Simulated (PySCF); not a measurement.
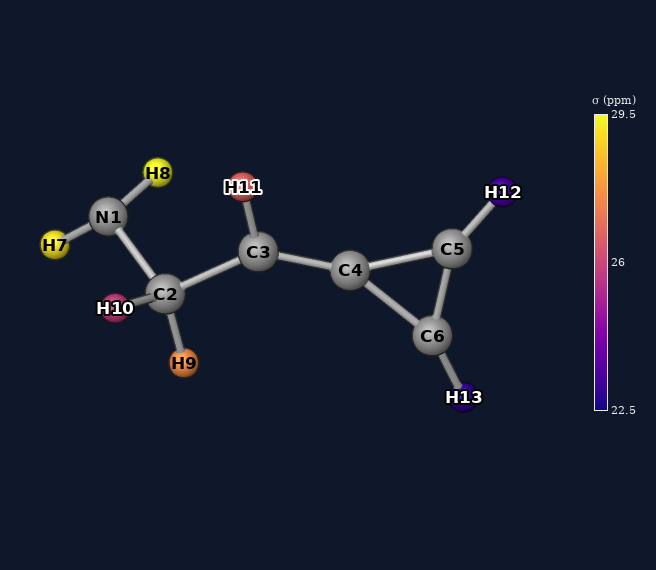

Atoms are coloured by their isotropic NMR shieldings (H only, the others grey). Geometry: a distorted geometry made from a computed GFN2-xTB structure, not a minimum. Method: GIAO PBE0/pcSseg-1 NMR shielding, non-relativistic, gas phase (PySCF 2.14.0).

Which H atom is the most shielded (lowest chemical shift)?

H8 (29.47 ppm).

Which H atom is the least shielded (highest chemical shift)?

H13 (22.96 ppm).

How wide is the range of H shifts?

6.51 ppm.

List the isotropic NMR shieldings of the H atoms.

```tsv
atom	σ (ppm)
H7	29.17
H8	29.47
H9	27.61
H10	25.79
H11	26.69
H12	23.29
H13	22.96
```

Cost: the PBE0/pcSseg-1 NMR shielding run behind this (13 atoms in its input) took 13 s (wall time) on one thread of Arm Neoverse V1, with a peak memory of 0.64 GiB. The host was shared with other jobs, which can slow a run.
